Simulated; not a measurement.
# Bands of puckered SnS 3 layers along high-symmetry lines

Puckered SnS 3 layers, with a = 4.168 Å and b = 4.037 Å in the plane. The plot shows bands taken from a PBE calculation by the program (a plane-wave cutoff of 420 eV and 10 × 12 × 1 k-points). Zero is the top of the valence band.

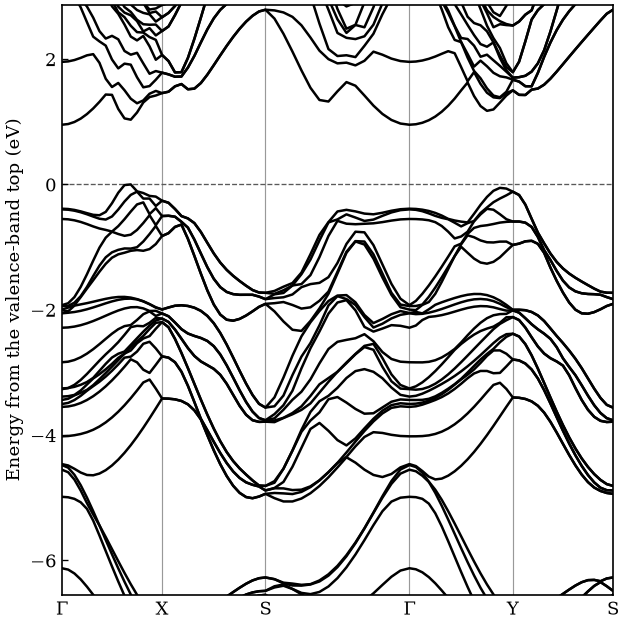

## Questions

1. Where on the path is the highest filled state?
2. Where does the lowest empty state lie?
3. Is the gap on this path direct, and how large is it?

## Answers

1. Between X and Γ (about 31 % of the way from X).
2. At Γ.
3. Indirect, 0.95 eV; the smallest vertical gap is 1.03 eV.

Gaps from PBE tend to fall short of measured ones, often by a third or more. Spin–orbit coupling is left out.

Run time: 85 s on 4 threads of AMD EPYC 7R43 (Zen 3), shared host (SCF, bands and DOS, PBE-D3(BJ), SnS, 12 atoms, k-mesh 10×12×1, cutoff 420 eV).
